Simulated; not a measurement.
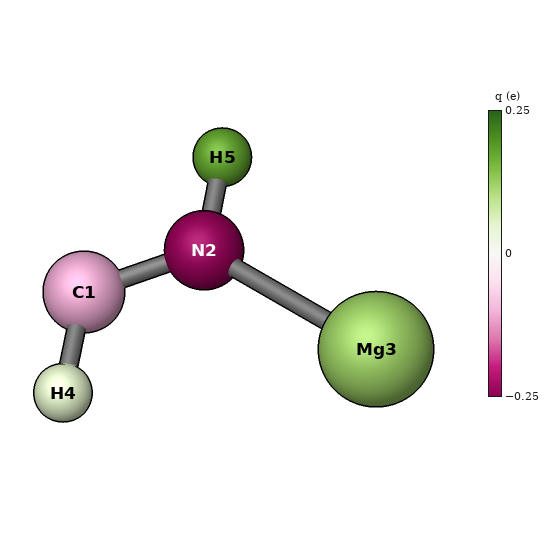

Atoms are coloured by their Mulliken charges. Charge 0, doublet. The computed structure is the end point of a PBE-D4/def2-SVP optimisation. No frequency run is at hand to confirm it as a minimum. Method: UKS PBE-D4/def2-SVP.

> Which atom carries the highest charge (most positive or least negative)?

H5 (0.18 e).

> And the lowest?

N2 (−0.24 e).

List the Mulliken charges.

```tsv
atom	value (e)
C1	−0.11
N2	−0.24
Mg3	0.12
H4	0.05
H5	0.18
```

Mulliken values depend strongly on the basis set and can even reverse the polarity of a bond.

The run behind this (5 atoms in its input) took 28 s of wall time on 2 threads of Arm Neoverse V2. The host was shared, and the program was a development build.
